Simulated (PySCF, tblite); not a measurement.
# HgBr₂: geometry, vibrations, single-point energies

Aim: compute the geometry, vibrations, single-point energies of HgBr₂ (`[Br][Hg][Br]`).

Programs: tblite 0.8.0 and PySCF 2.14.0, with routines of our own; each step states its level. All values are computed. Atoms count from 0.

2 further runs of the same task are left out: 2 for a known fault of the program.

### Step 1. The system as given

3 atoms, charge 0, multiplicity 1; geometry from: start built from the parent or by distance geometry.

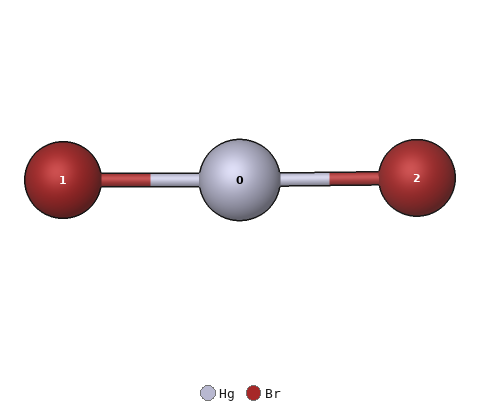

The starting geometry (mercury light grey, bromine red); sticks join atoms by distance alone.

### Step 2. Optimising the geometry with GFN2-xTB

Job settings and geometry (Å):

```
{"job": {"kind": "relax", "xc": "GFN2-xTB", "basis": "xTB"}, "charge": 0, "multiplicity": 1}
Hg     0.016100    -0.006200    -0.005500
Br    -0.027800    -0.012800     2.400200
Br     0.034600     0.013900    -2.419800
```

On the command line:

```bash
> OMP_NUM_THREADS=1 python redox_run.py task.json out
```

One launch serves the whole session: the jobs run in the order shown.

What it wrote:

```text
step      E/eV     max force
  0    -245.80695    0.102
  1    -245.80715    0.087
  2    -245.80778    0.050
  3    -245.80786    0.043
  4    -245.80798    0.021
  5    -245.80800    0.007
```

Step by step:

```csv
step,energy from step 0 (eV),largest force (eV/Å)
0,0.0000,0.1020
1,-0.0002,0.0870
2,-0.0008,0.0500
3,-0.0009,0.0432
4,-0.0010,0.0215
5,-0.0010,0.0075
```

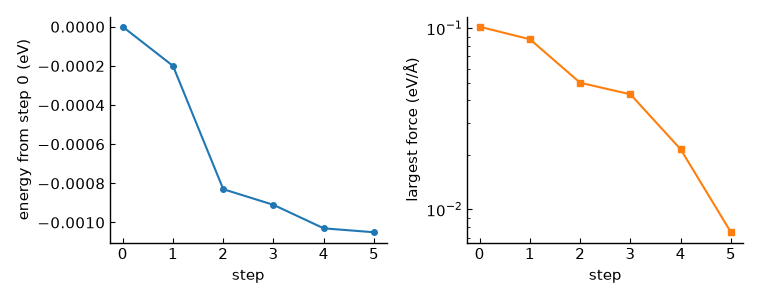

Energy and largest force along the relaxation.

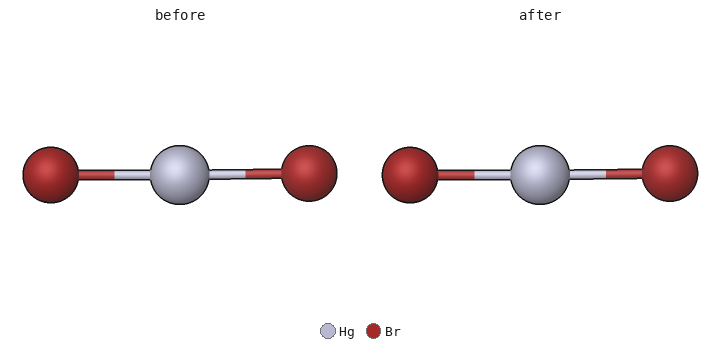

Before and after, at one scale.

Close pairs (by a distance rule), those that changed most:

```csv
bond,before (Å),after (Å),change (Å)
Hg0–Br1,2.406,2.424,+0.018
Hg0–Br2,2.414,2.423,+0.009
```

The final coordinates are the input of the step that follows.

### Step 3. Vibrational analysis with GFN2-xTB

Job settings and geometry (Å):

```
{"job": {"kind": "ir", "xc": "GFN2-xTB", "basis": "xTB"}, "charge": 0, "multiplicity": 1}
Hg     0.015282    -0.005720    -0.008604
Br    -0.027564    -0.013063     2.414950
Br     0.035244     0.013708    -2.431464
```

What it wrote:

```text
mode    cm-1     km/mol
  1      30.5      5.70
  2      30.6      5.69
  3     136.6      0.00
  4     198.8     15.98
ZPE 2.371  H(298)-E 18.877  G(298)-E -75.626 kJ/mol  S 316.97 J/(mol K)
```

Which atoms move in the most intense modes:

```csv
cm⁻¹,km/mol,atoms
30,5.7,"Hg0 44 %, Br2 28 %, Br1 28 %"
31,5.7,"Hg0 44 %, Br2 28 %, Br1 28 %"
199,16.0,"Hg0 44 %, Br2 28 %, Br1 28 %"
```

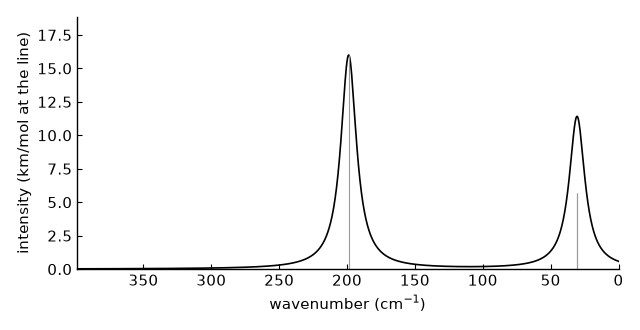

The infrared spectrum from these modes, unscaled. Lines are broadened to a width of 14 cm⁻¹ (Lorentzian).

### Step 4. Optimising the geometry at PBE-D3(BJ)/def2-SVP

Job settings and geometry (Å):

```
{"job": {"xc": "PBE", "basis": "def2-SVP", "d3": "d3bj", "grid": 1, "kind": "geom"}, "charge": 0, "multiplicity": 1}
Hg     0.015282    -0.005720    -0.008604
Br    -0.027564    -0.013063     2.414950
Br     0.035244     0.013708    -2.431464
```

What it wrote:

```text
step   0  E = -5300.51233779  max force = 0.003607
step   1  E = -5300.51222552  max force = 0.004441
step   2  E = -5300.51231546  max force = 0.005167
step   3  E = -5300.51248441  max force = 0.001681
step   4  E = -5300.51245785  max force = 0.000817
step   5  E = -5300.51244286  max force = 0.001052
step   6  E = -5300.51246004  max force = 0.000619
step   7  E = -5300.51247349  max force = 0.000237
step   8  E = -5300.51247654  max force = 0.000228
step   9  E = -5300.51247619  max force = 0.000223
optimisation converged
```

Run time: 42 s. Hardware: 1 thread of Intel Xeon Platinum 8488C, shared host.

The steps of the relaxation: (the energy doesn't fall at every step)

```csv
step,energy from step 0 (eV),largest force component (eV/Å)
0,0.0000,0.1855
1,0.0031,0.2284
2,0.0006,0.2657
3,-0.0040,0.0864
4,-0.0033,0.0420
5,-0.0029,0.0541
6,-0.0033,0.0318
7,-0.0037,0.0122
8,-0.0038,0.0117
9,-0.0038,0.0115
```

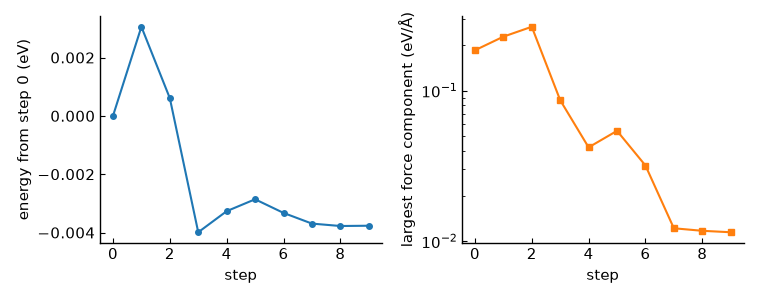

Energy and largest force along the relaxation.

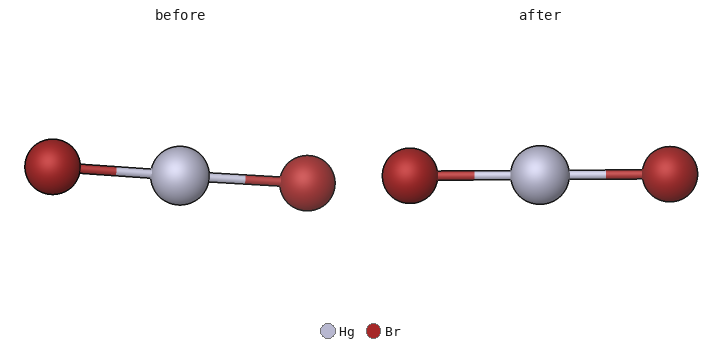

Before and after, at one scale.

Close pairs (by a distance rule), those that changed most:

```csv
bond,before (Å),after (Å),change (Å)
Hg0–Br2,2.423,2.431,+0.008
Hg0–Br1,2.424,2.431,+0.007
```

The final coordinates are the input of the step that follows.

```csv
at the end point,value
point group (found at 0.08 Å tolerance),Dinfh
"rotational constants (GHz, main isotopes)","0.542, 0.542"
dipole moment (D),0.00
```

### Step 5. Single point (HgBr₂): PBE0-D3(BJ)/ma-def2-SVP

Geometry: PBE-D3(BJ)/def2-SVP.

Job settings and geometry (Å):

```
{"job": {"kind": "sp", "xc": "PBE0", "basis": "ma-def2-SVP", "d3": "d3bj", "grid": 2}, "charge": 0, "multiplicity": 1}
Hg     0.008396    -0.001711    -0.008082
Br    -0.277748    -0.317718     2.384934
Br     0.294201     0.314365    -2.401066
```

What it wrote:

```text
coarse grid: 23504 points
cycle   1  E = -5299.5746052074  dE = -1.267e+01  |g| = 1.990e+00  |ddm| = 1.661e+01
cycle   2  E = -5275.0620924938  dE =  2.451e+01  |g| = 6.474e+00  |ddm| = 1.722e+01
cycle   3  E = -5300.5355329673  dE = -2.547e+01  |g| = 6.415e-01  |ddm| = 1.660e+01
cycle   4  E = -5300.6497102728  dE = -1.142e-01  |g| = 2.503e-01  |ddm| = 1.534e+00
cycle   5  E = -5300.6577275454  dE = -8.017e-03  |g| = 4.357e-02  |ddm| = 3.297e-01
cycle   6  E = -5300.6579518415  dE = -2.243e-04  |g| = 4.858e-03  |ddm| = 4.066e-02
cycle   7  E = -5300.6579567667  dE = -4.925e-06  |g| = 1.654e-03  |ddm| = 9.441e-03
final grid: 41560 points
cycle   8  E = -5300.6578981339  dE =  2.135e-07  |g| = 1.941e-03  |ddm| = 7.202e-03
cycle   9  E = -5300.6578973047  dE =  8.292e-07  |g| = 2.641e-03  |ddm| = 8.108e-03
cycle  10  E = -5300.6578993415  dE = -2.037e-06  |g| = 2.127e-04  |ddm| = 4.569e-03
cycle  11  E = -5300.6578993498  dE = -8.280e-09  |g| = 8.435e-06  |ddm| = 2.527e-04
converged SCF energy = -5300.6578993498
```

Wall time 2.8 s (1 thread of Intel Xeon Platinum 8488C, shared host).

### Step 6. Single point (HgBr2+ (doublet)): PBE0-D3(BJ)/ma-def2-SVP

Geometry: PBE-D3(BJ)/def2-SVP, that of another charge or spin state.

Job settings and geometry (Å):

```
{"job": {"kind": "sp", "xc": "PBE0", "basis": "ma-def2-SVP", "d3": "d3bj", "grid": 2}, "charge": 1, "multiplicity": 2}
Hg     0.008396    -0.001711    -0.008082
Br    -0.277748    -0.317718     2.384934
Br     0.294201     0.314365    -2.401066
```

What it wrote:

```text
final grid: 41560 points
cycle   1  E = -5300.2732334126  dE = -3.656e-10  |g| = 2.700e-05  |ddm| = 1.194e-04
converged SCF energy = -5300.2732334126
```

Run time: 49 s. Hardware: 1 thread of Intel Xeon Platinum 8488C, shared host.

### Step 7. Geometry optimisation with GFN2-xTB

This step treats HgBr2+ (doublet).

Job settings and geometry (Å):

```
{"job": {"kind": "relax", "xc": "GFN2-xTB", "basis": "xTB"}, "charge": 1, "multiplicity": 2}
Hg     0.024600    -0.007800    -0.013400
Br    -0.288500    -0.309100     2.361900
Br     0.311600     0.306800    -2.397900
```

What it wrote:

```text
step      E/eV     max force
  0    -230.34749    0.597
  1    -230.35671    0.543
  2    -230.41087    0.124
  3    -230.41448    0.038
  4    -230.41475    0.015
  5    -230.41476    0.014
  6    -230.41477    0.012
  7    -230.41479    0.007
```

Relaxation path:

```csv
step,energy from step 0 (eV),largest force (eV/Å)
0,0.0000,0.5965
1,-0.0092,0.5427
2,-0.0634,0.1241
3,-0.0670,0.0379
4,-0.0673,0.0152
5,-0.0673,0.0143
6,-0.0673,0.0117
7,-0.0673,0.0071
```

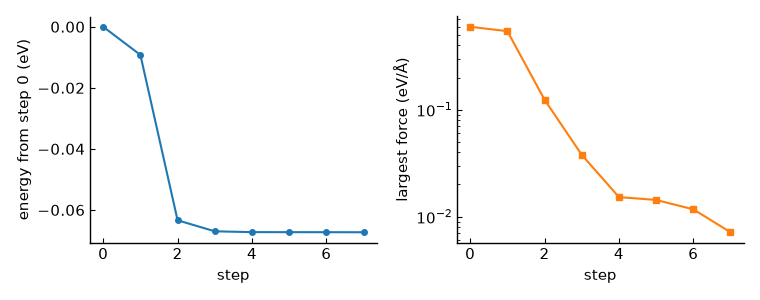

Energy and force, step by step.

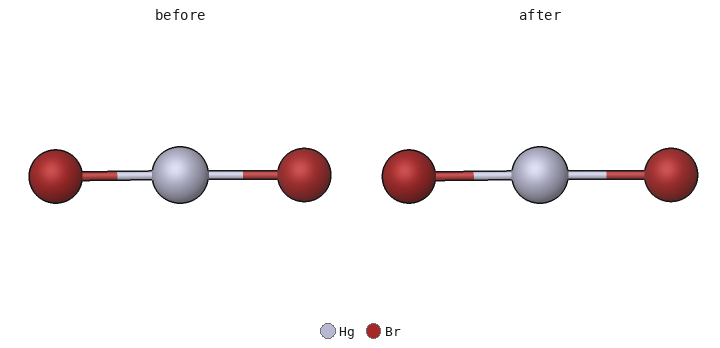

The geometry before (left) and after (right).

Close pairs (by a distance rule), those that changed most:

```csv
bond,before (Å),after (Å),change (Å)
Hg0–Br1,2.415,2.551,+0.137
Hg0–Br2,2.422,2.548,+0.126
```

The final coordinates are the input of the step that follows.

[end of part 1 of 2]
